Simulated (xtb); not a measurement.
**WH2O4 (WO2(OH)2): GFN1-xTB**

What is the vertical ionisation energy of WH2O4 (WO2(OH)2) at GFN1-xTB? 

Program for the calculation: xtb 6.7.1.

3 further runs of the same task are left out: 3 set aside as unsound or not needed.

## 1. Starting point

WH2O4: 7 atoms, total charge 0, spin state singlet. As SMILES, `[O]=[W](=[O])([OH])[OH]`. Geometry: a GFN2-xTB relaxation, a rough one for these elements and not checked as a minimum. This is one conformer, not always the lowest.

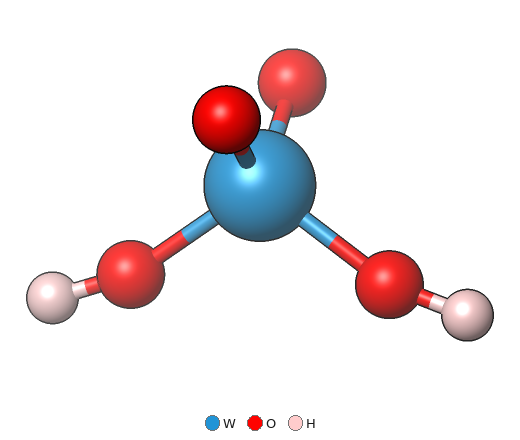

Viewed from a chosen angle; tungsten blue, oxygen red, hydrogen pink.

## 2. Energy and gradient at GFN1-xTB

Contents of struc.xyz:

```xyz
7

W      0.334610     0.080700     0.257260
O      0.224330     0.376960     1.922540
O      1.948790     0.158160    -0.254160
O     -0.664440     1.362910    -0.659340
H     -1.001660     2.204610    -0.995220
O     -0.348710    -1.613920    -0.117310
H     -0.492920    -2.569430    -0.153780
```

Started as:

```bash
$ xtb --grad --gfn 1 -- struc.xyz > out.txt 2> xtb.err
```

The log of the run:

```text
* xtb version 6.7.1
[...]
          :  # basis functions                  30          :
[...]
          :  # electrons                        32          :
[...]
          :  Hamiltonian                  GFN1-xTB          :
[...]
          :  net charge                          0          :
          :  unpaired electrons                  0          :
[...]
   *** convergence criteria satisfied after 10 iterations ***
[...]
         ::                     SUMMARY                     ::
         :::::::::::::::::::::::::::::::::::::::::::::::::::::
         :: total energy             -22.385803760138 Eh    ::
         :: gradient norm              0.056489656114 Eh/a0 ::
         :: HOMO-LUMO gap              6.334930613845 eV    ::
         ::.................................................::
         :: SCC energy               -22.511495418791 Eh    ::
         :: -> electrostatic           0.300782311160 Eh    ::
         :: repulsion energy           0.127591524800 Eh    ::
         :: dispersion energy         -0.001899866147 Eh    ::
         :: halogen bond corr.         0.000000000000 Eh    ::
         :: add. restraining           0.000000000000 Eh    ::
         :: total charge              -0.000000000000 e     ::
         :::::::::::::::::::::::::::::::::::::::::::::::::::::
[...]
        16        2.0000           -0.4354077             -11.8480 (HOMO)
        17                         -0.2026033              -5.5131 (LUMO)
[...]
     #   Z sym  total        # sym  WBO       # sym  WBO       # sym  WBO
 ---------------------------------------------------------------------------
     1  74 W    5.686 --     3 O    1.861     2 O    1.861     4 O    0.954
                             6 O    0.954
     2   8 O    2.048 --     1 W    1.861
     3   8 O    2.048 --     1 W    1.861
     4   8 O    1.887 --     1 W    0.954     5 H    0.825
     5   1 H    0.863 --     4 O    0.825
     6   8 O    1.887 --     1 W    0.954     7 H    0.825
     7   1 H    0.863 --     6 O    0.825
 ---------------------------------------------------------------------------
[...]
          | TOTAL ENERGY              -22.385803760138 Eh   |
          | GRADIENT NORM               0.056489656114 Eh/α |
          | HOMO-LUMO GAP               6.334930613845 eV   |
           -------------------------------------------------
[...]
```

Standard error:

```text
normal termination of xtb
```

It took 0.021 s on 1 thread of AMD EPYC 9R45 (Zen 5), shared host.

## 3. The doublet cation at the same level

Contents of input.inp:

```
$chrg 1
$spin 1
$end
```

Contents of mol.xyz:

```xyz
7
start
W      0.334610     0.080700     0.257260
O      0.224330     0.376960     1.922540
O      1.948790     0.158160    -0.254160
O     -0.664440     1.362910    -0.659340
H     -1.001660     2.204610    -0.995220
O     -0.348710    -1.613920    -0.117310
H     -0.492920    -2.569430    -0.153780
```

Started as:

```bash
$ xtb mol.xyz --gfn 1 --input input.inp --grad > run.log
```

The log of the run:

```text
* xtb version 6.7.1
[...]
          :  # basis functions                  30          :
[...]
          :  # electrons                        31          :
[...]
          :  Hamiltonian                  GFN1-xTB          :
[...]
          :  net charge                          1          :
          :  unpaired electrons                  1          :
[...]
   *** convergence criteria satisfied after 13 iterations ***
[...]
         ::                     SUMMARY                     ::
         :::::::::::::::::::::::::::::::::::::::::::::::::::::
         :: total energy             -21.814756160163 Eh    ::
         :: gradient norm              0.118988499234 Eh/a0 ::
         :: HOMO-LUMO gap              7.423867860107 eV    ::
         ::.................................................::
         :: SCC energy               -21.940447818816 Eh    ::
         :: -> electrostatic           0.332055570164 Eh    ::
         :: repulsion energy           0.127591524800 Eh    ::
         :: dispersion energy         -0.001899866147 Eh    ::
         :: halogen bond corr.         0.000000000000 Eh    ::
         :: add. restraining           0.000000000000 Eh    ::
         :: total charge               1.000000000143 e     ::
         :::::::::::::::::::::::::::::::::::::::::::::::::::::
[...]
        16        1.0445           -0.7029473             -19.1282 (HOMO)
        17                         -0.4301252             -11.7043 (LUMO)
[...]
     #   Z sym  total        # sym  WBO       # sym  WBO       # sym  WBO
 ---------------------------------------------------------------------------
     1  74 W    5.178 --     3 O    1.540     2 O    1.540     6 O    1.019
                             4 O    1.018
     2   8 O    1.921 --     1 W    1.540     3 O    0.235
     3   8 O    1.921 --     1 W    1.540     2 O    0.235
     4   8 O    1.957 --     1 W    1.018     5 H    0.768
     5   1 H    0.805 --     4 O    0.768
     6   8 O    1.957 --     1 W    1.019     7 H    0.768
     7   1 H    0.805 --     6 O    0.768
 ---------------------------------------------------------------------------
[...]
          | TOTAL ENERGY              -21.814756160163 Eh   |
          | GRADIENT NORM               0.118988499234 Eh/α |
          | HOMO-LUMO GAP               7.423867860107 eV   |
           -------------------------------------------------
[...]
```

Standard error:

```text
normal termination of xtb
```

Run time: 0.021 s. Hardware: 1 thread of AMD EPYC 9R45 (Zen 5), shared host.

## 4. Summary of results

At GFN1-xTB:

| quantity | value |
| --- | --- |
| singlet WH2O4: total energy | -22.38580 Eh |
| singlet WH2O4: dipole moment | 6.46 D |
| singlet WH2O4: HOMO energy | -11.85 eV |
| singlet WH2O4: LUMO energy | -5.51 eV |
| singlet WH2O4: HOMO–LUMO gap | 6.33 eV |
| singlet WH2O4: dispersion energy | -4.99 kJ/mol |
| singlet WH2O4: largest force on an atom | 2.122 eV/Å |
| doublet cation: total energy | -21.81476 Eh |
| doublet cation: HOMO energy (partly filled) | -19.13 eV |
| doublet cation: LUMO energy | -11.70 eV |
| doublet cation: dispersion energy | -4.99 kJ/mol |
| doublet cation: largest force on an atom | 4.503 eV/Å |
| vertical ionisation energy (to the doublet cation) | 15.539 eV |

In words: The vertical ionisation energy comes to 15.54 eV (1499 kJ/mol). The largest force (singlet WH2O4) is 2.12 eV/Å: the shape isn't a stationary point for this species at this level. No empirical shift is applied, and without it xTB methods put this difference several eV too high. Mulliken charges (singlet WH2O4) run from -0.77 on O6 to +2.33 on W1.
